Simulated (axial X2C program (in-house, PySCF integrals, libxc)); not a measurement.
**ReSi: relativistic diatomic calculation**

ReSi, single determinant with Ω = 3/2. Computed at this level: PBE0, two-component X2C with atomic mean-field Coulomb and Gaunt terms, Re dyall-cv3z, Si dyall-v3z (cores contracted) (axial X2C program (in-house, PySCF integrals, libxc)).

Input:
```
{"zs": [75, 14], "q": 0, "bas": ["dyall-cv3z", "dyall-v3z"], "levels": ["PBE0", "HF", "BHandHLYP"], "cc": true, "r0": 2.47, "thr": -2.0, "nmax": 90, "npts": 10, "nst": 2, "ntry": 6}
```

The line is the task of a batch: nuclear charges, charge, bases, the levels to run, a first guess of the distance and further settings. This report covers PBE0 with spin-orbit coupling. The log is that of the reference distance 2.207 Å, started from orbitals converged before.

Launched within a batch (the task file carries these settings):
```bash
python <driver script> task.json out
```

Output:
```
two-component X2C + atomic mean field  PBE0
basis functions 231  fitting functions 1191  grid points 5083
iter        total energy     max residual
   1     -16982.795238881     2.27e-05
   2     -16982.795238882     6.07e-06
converged
one-electron -23789.51474616  Coulomb 6927.04205379  exact exchange -87.90647867  xc functional -269.44916165  nuclear repulsion 251.76079360  atomic mean-field constant -14.72769979
```

The points of the curve:

```
R (Å)    E (hartree)  dipole (D; origin at the first atom, positive when the second is positive)  highest filled (eV)  lowest empty (eV)
2.075  −16982.789021                                                                       −2.23                −6.01              −2.62
2.141  −16982.793955                                                                       −2.26                −5.96              −2.58
2.207  −16982.795239                                                                       −2.30                −5.84              −2.55
2.284  −16982.793444                                                                       −2.34                −5.73              −2.53
2.361  −16982.789263                                                                       −2.38                −5.63              −2.53
```

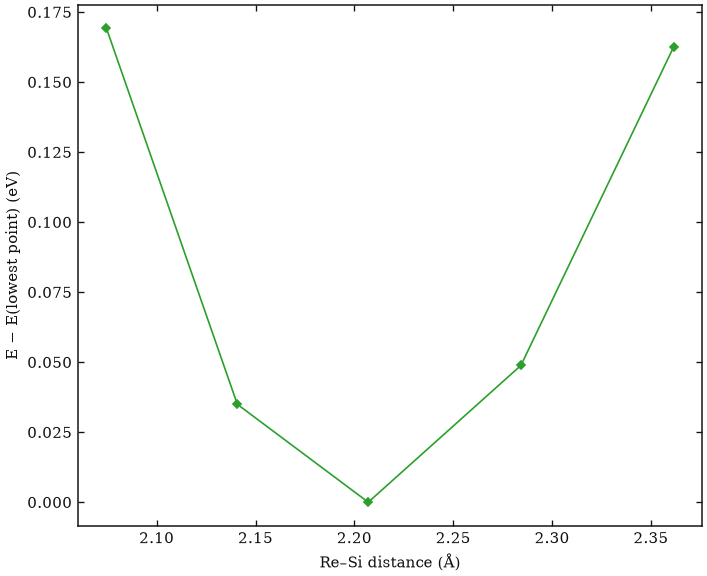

Energy at 5 bond lengths, for one set of occupations held fixed; the line joins the points. A polynomial of degree 3 through 5 points gives rₑ = 2.202 Å, ωₑ = 431.8 cm⁻¹ and Bₑ = 0.1428 cm⁻¹. The minimum lies 3.26 eV below Re + Si, each computed as one determinant at the same level.

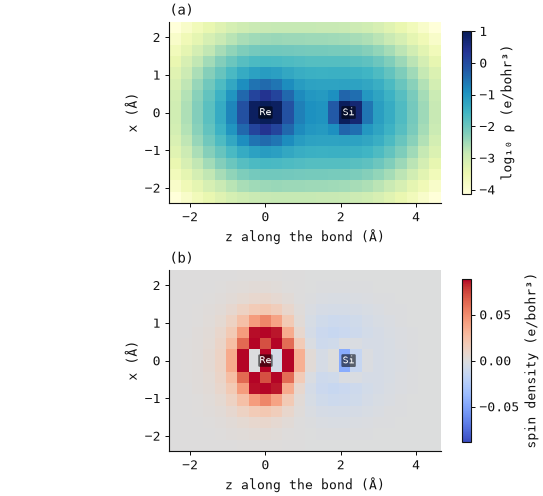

(a) electron density on a logarithmic scale; (b) spin density, in a plane that holds the axis, at 2.21 Å, on points 0.3 Å apart (one half computed, the other mirrored); the structure near the nuclei is finer than these points.

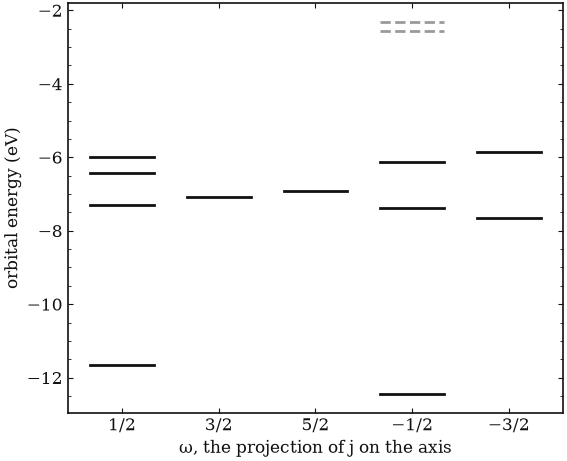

Orbital energies near the frontier at 2.21 Å, filled (solid) and empty (dashed). The highest filled spinor (−3/2; 47 % Re d, 43 % Si p) lies at −5.84 eV, the lowest empty one (−1/2; 45 % Re s, 41 % Re d) at −2.55 eV.

Summary:

- outcome: converged
- bond length rₑ: 2.202 Å
- ωₑ: 431.8 cm⁻¹
- energy at the minimum: −16982.79524 hartree
- depth below the fragments: 3.26 eV
- hardware: 1 thread of Arm Neoverse V1, 24 GiB of memory available, shared host
- wall time: 25 s
- peak memory: 0.76 GiB

Notes:

Caveats: 5 of the 10 points asked for were kept.
